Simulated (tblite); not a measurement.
Geometry relaxation, with input and output: C2H7F3N2Si (part 1 of 4)

The run: geometry relaxation of C2H7F3N2Si. Method and program: GFN2-xTB geometry optimisation, gas phase (tblite 0.8.0).

It belongs to a series of runs on one base structure; here: H on N replaced by CH2CF3.

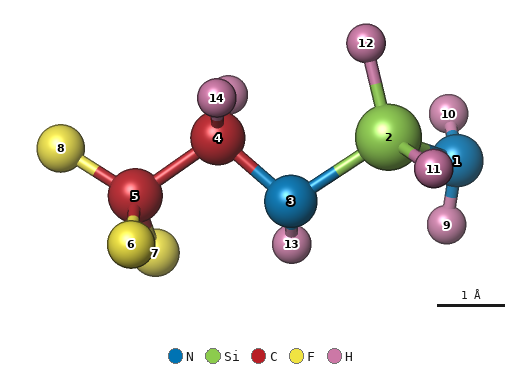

The structure as given in the input (ball-and-stick view, seen at a tilt; atoms are numbered from 1 in the order of the input). Bond lengths as drawn: C–C 1.54 Å, C–F 1.36 to 1.41 Å, C–H 1.09 to 1.12 Å, C–N 1.47 Å, H–N 1.03 to 1.05 Å, H–Si 1.44 to 1.46 Å and N–Si 1.78 to 1.81 Å.

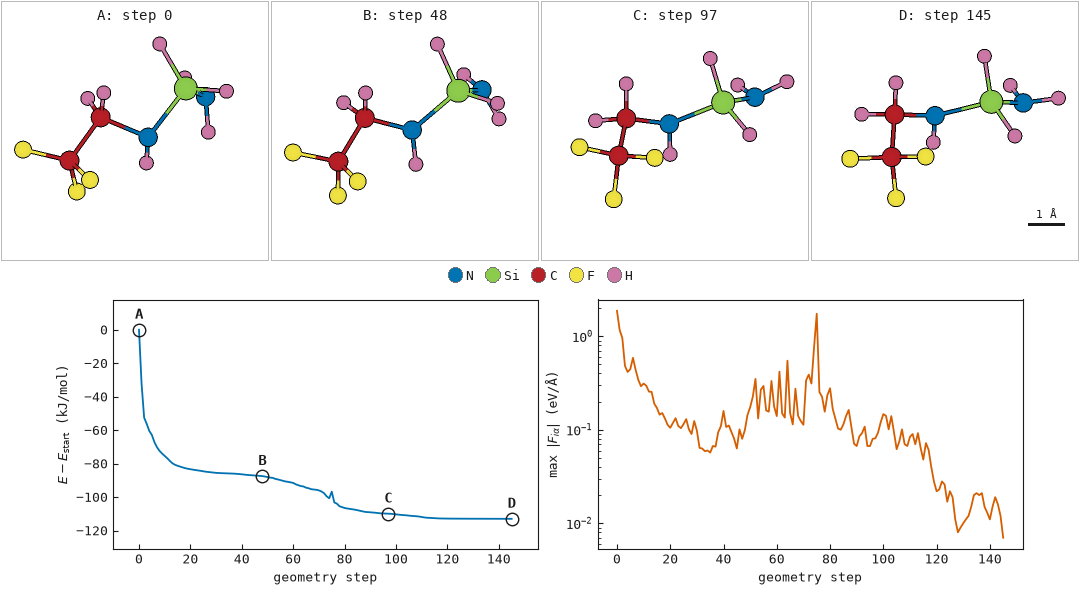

Frames of the relaxation (ball-and-stick view, seen at a tilt) above the curves, on which the letters mark them (steps are counted from 0).

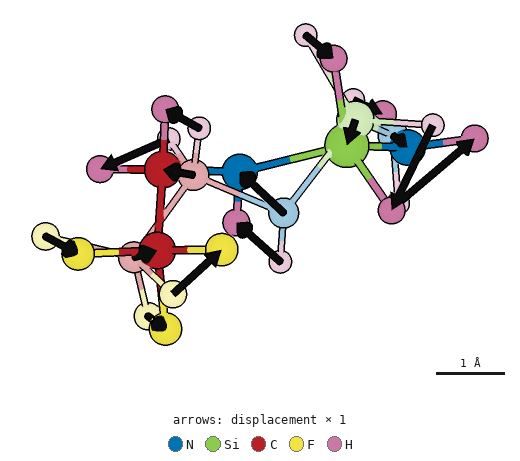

Start (faint) and end (solid) with the displacements as black arrows, at true length (ball-and-stick view, seen at a tilt). The two geometries are laid on each other by the best rigid fit. The atom that moves furthest after the best rigid fit is H9 (1.55 Å). Largest moves by element: H 1.55 Å, N 1.33 Å, F 0.98 Å, C 0.59 Å, Si 0.40 Å. Among the contacts that change: N1–Si2 1.807 → 1.720 Å, C5–F6 1.408 → 1.340 Å, C5–F7 1.390 → 1.341 Å, N3–C4 1.472 → 1.425 Å. Among the angles that change: Si2–N3–C4 106.2° → 122.2°, N3–Si2–H11 108.2° → 117.7°, C4–C5–F6 103.6° → 112.8°. The energy falls by 113.0 kJ/mol in 145 geometry steps. The largest force component goes from 1.9 to 0.007 eV/Å. (Atoms are counted from 1 in the order of the input.)

The input and output of the run follow.

Input
```
{"job": {"kind": "relax", "xc": "GFN2-xTB", "basis": "xTB"}, "charge": 0, "multiplicity": 1}
N      2.688100    -0.053400     0.554400
Si     1.514900     0.256900    -0.783800
N     -0.024900     0.675800     0.004200
C     -0.975400    -0.387200    -0.360900
C     -2.283600     0.012300     0.337300
F     -2.599600     1.257800    -0.237400
F     -1.942000     0.203900     1.671200
F     -3.273100    -0.903800     0.189100
H      2.461800     0.546400     1.357700
H      2.755900    -1.069100     0.790300
H      1.967400     1.407400    -1.527300
H      1.340400    -0.924300    -1.632300
H      0.025400     0.757700     1.050300
H     -1.042900    -0.393300    -1.444700
H     -0.616900    -1.379300     0.009900
```

The first line tells a small driver script what to run in tblite; the rest is the geometry in Å.

Launch command:
```bash
OMP_NUM_THREADS=1 python <driver script> task.json out
```

The program's output
```
step      E/eV     max force
  0    -806.38026    2.383
  1    -806.71577    1.518
  2    -806.92474    0.998
  3    -806.96346    0.507
  4    -807.00703    0.555
  5    -807.03174    0.596
  6    -807.07644    0.653
  7    -807.10812    0.438
  8    -807.13072    0.394
  9    -807.14740    0.358
 10    -807.16223    0.431
 11    -807.17641    0.408
 12    -807.19288    0.317
 13    -807.20742    0.290
 14    -807.21671    0.207
 15    -807.22297    0.182
 16    -807.22820    0.163
 17    -807.23311    0.160
 18    -807.23771    0.142
 19    -807.24144    0.170
 20    -807.24444    0.149
 21    -807.24697    0.144
 22    -807.24927    0.137
 23    -807.25162    0.120
 24    -807.25427    0.141
 25    -807.25711    0.121
 26    -807.25960    0.141
 27    -807.26156    0.114
 28    -807.26341    0.102
 29    -807.26529    0.126
 30    -807.26688    0.107
 31    -807.26793    0.067
 32    -807.26856    0.064
 33    -807.26907    0.062
 34    -807.26960    0.067
 35    -807.27019    0.069
 36    -807.27085    0.073
 37    -807.27165    0.070
 38    -807.27266    0.111
 39    -807.27405    0.127
 40    -807.27592    0.185
 41    -807.27785    0.109
 42    -807.27938    0.112
 43    -807.28057    0.098
 44    -807.28171    0.090
 45    -807.28269    0.097
 46    -807.28380    0.135
 47    -807.28507    0.087
 48    -807.28674    0.117
 49    -807.28933    0.191
 50    -807.29249    0.242
 51    -807.29634    0.255
 52    -807.29759    0.446
 53    -807.30401    0.139
 54    -807.30745    0.276
 55    -807.31176    0.409
 56    -807.31606    0.198
 57    -807.32013    0.166
 58    -807.32243    0.484
 59    -807.32570    0.209
 60    -807.32905    0.146
 61    -807.33766    0.599
 62    -807.34352    0.177
 63    -807.34886    0.167
 64    -807.35099    0.681
 65    -807.35859    0.160
 66    -807.36216    0.125
 67    -807.36798    0.346
 68    -807.36980    0.187
 69    -807.37174    0.158
 70    -807.37541    0.145
 71    -807.38226    0.403
 72    -807.39261    0.466
 73    -807.41189    0.352
 74    -807.42437    0.860
 75    -807.38338    1.948
 76    -807.44992    0.312
 77    -807.45767    0.252
 78    -807.47344    0.198
 79    -807.47873    0.278
 80    -807.48442    0.320
 81    -807.48749    0.249
 82    -807.48981    0.148
 83    -807.49199    0.120
 84    -807.49480    0.133
 85    -807.49795    0.139
 86    -807.50172    0.163
 87    -807.50540    0.196
 88    -807.50864    0.150
 89    -807.51013    0.082
 90    -807.51109    0.086
 91    -807.51228    0.103
 92    -807.51392    0.111
 93    -807.51591    0.133
 94    -807.51759    0.081
 95    -807.51857    0.076
 96    -807.51904    0.093
 97    -807.51950    0.098
 98    -807.52039    0.122
 99    -807.52181    0.153
100    -807.52382    0.180
101    -807.52585    0.170
102    -807.52741    0.132
103    -807.52848    0.164
104    -807.52979    0.122
105    -807.53177    0.075
106    -807.53325    0.082
107    -807.53432    0.119
108    -807.53568    0.107
109    -807.53748    0.077
110    -807.54040    0.110
111    -807.54296    0.111
112    -807.54468    0.082
113    -807.54564    0.100
114    -807.54652    0.073
115    -807.54747    0.055
116    -807.54851    0.100
117    -807.54927    0.085
118    -807.54967    0.056
119    -807.54992    0.033
120    -807.55007    0.028
121    -807.55022    0.030
122    -807.55037    0.035
123    -807.55049    0.029
124    -807.55062    0.022
125    -807.55073    0.024
126    -807.55079    0.020
127    -807.55083    0.012
128    -807.55085    0.010
129    -807.55087    0.011
130    -807.55088    0.012
131    -807.55090    0.013
132    -807.55092    0.014
133    -807.55095    0.016
134    -807.55098    0.020
135    -807.55102    0.021
136    -807.55108    0.021
137    -807.55115    0.021
138    -807.55122    0.016
139    -807.55125    0.016
140    -807.55128    0.016
141    -807.55133    0.019
142    -807.55140    0.026
143    -807.55148    0.023
144    -807.55153    0.014
145    -807.55155    0.009
```

Trajectory as extended XYZ (Å, eV, eV/Å), 54 of the 146 frames kept, from step=0 to step=145
```
15
Properties=species:S:1:pos:R:3:forces:R:3 step=0 energy=-806.38026
N     2.6881   -0.0534    0.5544   -1.1050  -0.5700  -0.9270
Si    1.5149    0.2569   -0.7838    0.9670   0.2270   1.6030
N    -0.0249    0.6758    0.0042    0.4680  -1.1060   0.2290
C    -0.9754   -0.3872   -0.3609    0.4160   0.2430   1.0730
C    -2.2836    0.0123    0.3373    1.2520   0.7240  -0.7280
F    -2.5996    1.2578   -0.2374   -0.5430  -1.8700   1.3740
F    -1.9420    0.2039    1.6712   -1.5200  -0.2280  -1.3660
F    -3.2731   -0.9038    0.1891    0.5980   1.4110   0.5320
H     2.4618    0.5464    1.3577    0.3540  -0.7840  -0.3260
H     2.7559   -1.0691    0.7903   -0.0010   1.4480   0.1180
H     1.9674    1.4074   -1.5273    0.0030   0.2210  -0.0970
H     1.3404   -0.9243   -1.6323    0.1470   0.0040   0.1220
H     0.0254    0.7577    1.0503   -0.0280  -0.0160  -1.4620
H    -1.0429   -0.3933   -1.4447   -0.4090  -0.0520   0.0840
H    -0.6169   -1.3793    0.0099   -0.5990   0.3480  -0.2300
15
Properties=species:S:1:pos:R:3:forces:R:3 step=3 energy=-806.96346
N     2.6493   -0.0641    0.5294    0.1790   0.1180  -0.0310
Si    1.5472    0.2676   -0.7439    0.1560   0.0260  -0.4820
N     0.0097    0.6265   -0.0055    0.2390  -0.1490  -0.2080
C    -0.9537   -0.3822   -0.3435    0.0970  -0.1130  -0.1830
C    -2.2323    0.0283    0.3117   -0.1090  -0.0390   0.1230
F    -2.6381    1.1940   -0.1810   -0.4370   0.2510   0.0570
F    -2.0159    0.1980    1.6265   -0.3100   0.0670   0.3050
F    -3.2473   -0.8402    0.2097   -0.0340   0.0010  -0.0940
H     2.4845    0.5081    1.3418    0.2210  -0.0190   0.1880
H     2.7614   -1.0211    0.8000    0.2030  -0.2490   0.1570
H     1.9659    1.4159   -1.5270    0.0010   0.1340   0.0420
H     1.3529   -0.9138   -1.6161    0.2220   0.1810   0.2390
H     0.0249    0.7613    0.9990    0.0410   0.1360  -0.1510
H    -1.0639   -0.3962   -1.4269   -0.1960  -0.0580  -0.0020
H    -0.6490   -1.3741    0.0036   -0.2710  -0.2860   0.0400
15
Properties=species:S:1:pos:R:3:forces:R:3 step=5 energy=-807.03174
N     2.6589   -0.0648    0.5272    0.0990   0.0100  -0.0210
Si    1.5649    0.2734   -0.7700    0.4450   0.0160   0.3960
N     0.0335    0.6050   -0.0242   -0.1280  -0.0840   0.0090
C    -0.9461   -0.3887   -0.3491   -0.3110   0.0270   0.2030
C    -2.2305    0.0289    0.3167   -0.3770   0.4020   0.1320
F    -2.6781    1.2016   -0.1662    0.0200  -0.1100   0.1060
F    -2.0529    0.2020    1.6406   -0.0260   0.0330   0.0380
F    -3.2459   -0.8302    0.2056   -0.0700  -0.2600  -0.1660
H     2.5061    0.4993    1.3519    0.1700  -0.0190  -0.0190
H     2.7776   -1.0239    0.8113    0.1330  -0.0230  -0.0250
H     1.9666    1.4300   -1.5249    0.1040   0.3300  -0.1130
H     1.3727   -0.9011   -1.5972    0.1720  -0.2360  -0.1470
H     0.0285    0.7728    0.9772    0.1080   0.1090  -0.2470
H    -1.0833   -0.4017   -1.4258   -0.1450  -0.0860  -0.1230
H    -0.6764   -1.3946    0.0050   -0.1940  -0.1080  -0.0220
15
Properties=species:S:1:pos:R:3:forces:R:3 step=8 energy=-807.13072
N     2.7045   -0.0710    0.5354    0.1690   0.0430   0.0190
Si    1.6364    0.2895   -0.7751   -0.2190  -0.0790   0.1590
N     0.0608    0.5516   -0.0662   -0.1320  -0.0520  -0.0010
C    -0.9802   -0.3968   -0.3404   -0.1920   0.0810   0.0130
C    -2.2710    0.0580    0.3399   -0.0060  -0.2310  -0.1110
F    -2.7500    1.2143   -0.1289    0.1300   0.0010   0.0050
F    -2.1235    0.2150    1.6705    0.0560  -0.0250  -0.1790
F    -3.2524   -0.8456    0.1772   -0.0410  -0.0480   0.0290
H     2.5716    0.4839    1.3675    0.1260   0.0930  -0.0060
H     2.8271   -1.0294    0.8230    0.0920  -0.0220  -0.1340
H     1.9822    1.4945   -1.5294    0.0630  -0.1060   0.1790
H     1.4385   -0.9090   -1.5836    0.2470  -0.0370  -0.1250
H     0.0508    0.8107    0.9106    0.0320   0.0760  -0.0430
H    -1.1402   -0.4239   -1.4260   -0.1310  -0.0350   0.2020
H    -0.7591   -1.4338    0.0036   -0.1950   0.3420  -0.0070
15
Properties=species:S:1:pos:R:3:forces:R:3 step=11 energy=-807.17641
N     2.7454   -0.0667    0.5385   -0.0720   0.0450  -0.1050
Si    1.6441    0.2824   -0.7553   -0.0740  -0.1290  -0.1680
N     0.0528    0.5270   -0.0815    0.0570   0.1210   0.0170
C    -1.0187   -0.3891   -0.3347    0.1790  -0.0110  -0.1090
C    -2.2981    0.0521    0.3387    0.0160   0.0650  -0.0040
F    -2.7627    1.2185   -0.1152   -0.1080   0.0210  -0.1070
F    -2.1431    0.2150    1.6634   -0.0120  -0.1130   0.0640
F    -3.2654   -0.8634    0.1670   -0.0990   0.0970   0.0630
H     2.6201    0.4899    1.3726    0.1500  -0.0110  -0.0320
H     2.8629   -1.0333    0.8085    0.0850   0.1000  -0.0560
H     1.9980    1.5057   -1.5033   -0.0160  -0.2810   0.2960
H     1.5038   -0.9178   -1.5958    0.1890   0.1500   0.0490
H     0.0625    0.8389    0.8772   -0.1470   0.0470   0.0840
H    -1.1857   -0.4376   -1.4086   -0.1360   0.0500  -0.1650
H    -0.8202   -1.4134    0.0067   -0.0100  -0.1530   0.1730
15
Properties=species:S:1:pos:R:3:forces:R:3 step=14 energy=-807.21671
N     2.7761   -0.0568    0.5263   -0.0890  -0.0390  -0.0200
Si    1.6447    0.2590   -0.7465    0.0640  -0.0180   0.1550
N     0.0497    0.5130   -0.0956   -0.1120  -0.0050   0.0090
C    -1.0404   -0.3852   -0.3407   -0.0860  -0.1000   0.0370
C    -2.3214    0.0550    0.3354   -0.0470   0.1550   0.0580
F    -2.7936    1.2225   -0.1126   -0.0740  -0.0220  -0.0420
F    -2.1690    0.1994    1.6620    0.0150  -0.0100   0.0740
F    -3.2902   -0.8627    0.1654   -0.0210   0.1270  -0.0150
H     2.6950    0.4934    1.3701    0.0890   0.0140  -0.1040
H     2.9151   -1.0217    0.7856    0.1080   0.0270  -0.0010
H     2.0142    1.4837   -1.4359    0.0440   0.1080   0.0190
H     1.6003   -0.9116   -1.6054    0.0240  -0.1240  -0.0770
H     0.0523    0.8745    0.8483   -0.1900  -0.0430  -0.0160
H    -1.2512   -0.4450   -1.4099    0.1030   0.0440  -0.0920
H    -0.8859   -1.4096    0.0317    0.1710  -0.1150   0.0150
15
Properties=species:S:1:pos:R:3:forces:R:3 step=16 energy=-807.22820
N     2.7778   -0.0572    0.5221    0.0400  -0.0720   0.0480
Si    1.6449    0.2506   -0.7389   -0.1160   0.0280  -0.0150
N     0.0421    0.5108   -0.0989   -0.0720  -0.0890  -0.0280
C    -1.0491   -0.3911   -0.3420   -0.0750  -0.0130   0.0250
C    -2.3290    0.0640    0.3382    0.0070  -0.0970  -0.0130
F    -2.8074    1.2240   -0.1168    0.0170   0.0290   0.0460
F    -2.1739    0.1942    1.6676   -0.0040   0.0850  -0.0400
F    -3.2995   -0.8521    0.1652   -0.0580   0.0700   0.0050
H     2.7211    0.4961    1.3623    0.0680   0.0820  -0.0220
H     2.9368   -1.0166    0.7792    0.1210  -0.0800   0.0260
H     2.0208    1.4815   -1.4138    0.0240   0.1180  -0.0020
H     1.6274   -0.9159   -1.6117   -0.0160  -0.0550  -0.0050
H     0.0338    0.8803    0.8424   -0.1450  -0.0510  -0.0380
H    -1.2607   -0.4431   -1.4171    0.1240  -0.0180   0.1040
H    -0.8895   -1.4174    0.0405    0.0850   0.0630  -0.0930
15
Properties=species:S:1:pos:R:3:forces:R:3 step=19 energy=-807.24144
N     2.7815   -0.0663    0.5206   -0.0250  -0.0340  -0.0060
Si    1.6361    0.2441   -0.7314    0.0280   0.0230  -0.0510
N     0.0258    0.4998   -0.1038    0.0710   0.0200   0.0190
C    -1.0655   -0.3998   -0.3409    0.0680   0.0140  -0.0400
C    -2.3405    0.0659    0.3397   -0.0240  -0.0610  -0.0420
F    -2.8179    1.2285   -0.1149    0.1130   0.0370   0.0430
F    -2.1795    0.1995    1.6684   -0.0130   0.0630  -0.0570
F    -3.3210   -0.8341    0.1660   -0.1010  -0.0590   0.0380
H     2.7617    0.5087    1.3486    0.0630   0.0010  -0.0470
H     2.9784   -1.0199    0.7757    0.0640  -0.0010   0.0290
H     2.0295    1.4917   -1.3864   -0.0690  -0.0340   0.0570
H     1.6554   -0.9253   -1.6173   -0.0720   0.1050   0.1120
H    -0.0064    0.8811    0.8308   -0.0200   0.0120   0.0110
H    -1.2577   -0.4451   -1.4158   -0.0230  -0.0890  -0.0080
H    -0.8842   -1.4209    0.0389   -0.0580   0.0030  -0.0570
15
Properties=species:S:1:pos:R:3:forces:R:3 step=22 energy=-807.24927
N     2.7833   -0.0763    0.5190    0.0040  -0.0050   0.0040
Si    1.6357    0.2434   -0.7272    0.0280   0.0170   0.1330
N     0.0228    0.4922   -0.1058   -0.0490   0.0090   0.0240
C    -1.0715   -0.4039   -0.3446   -0.0360  -0.0430  -0.0210
C    -2.3509    0.0610    0.3353    0.0160   0.0740   0.0040
F    -2.8121    1.2351   -0.1085    0.0460  -0.0040  -0.0860
F    -2.1873    0.2092    1.6617    0.0190  -0.0570   0.0220
F    -3.3452   -0.8286    0.1707    0.0550   0.0350   0.0060
H     2.7995    0.5162    1.3338    0.0540  -0.0090  -0.0360
H     3.0152   -1.0213    0.7764    0.0130   0.0220  -0.0050
H     2.0269    1.4970   -1.3613   -0.0480   0.0390   0.0040
H     1.6668   -0.9195   -1.6078   -0.0880   0.0010   0.0090
H    -0.0319    0.8860    0.8219    0.0560   0.0420   0.0230
H    -1.2627   -0.4590   -1.4168   -0.0410  -0.0380  -0.0980
H    -0.8931   -1.4235    0.0312   -0.0300  -0.0830   0.0160
```

Cost: the GFN2-xTB geometry optimisation behind this (15 atoms in its input) took 1.5 s on one thread of Arm Neoverse N1, with a peak memory of 0.18 GiB. The host was shared, so the time is rough.
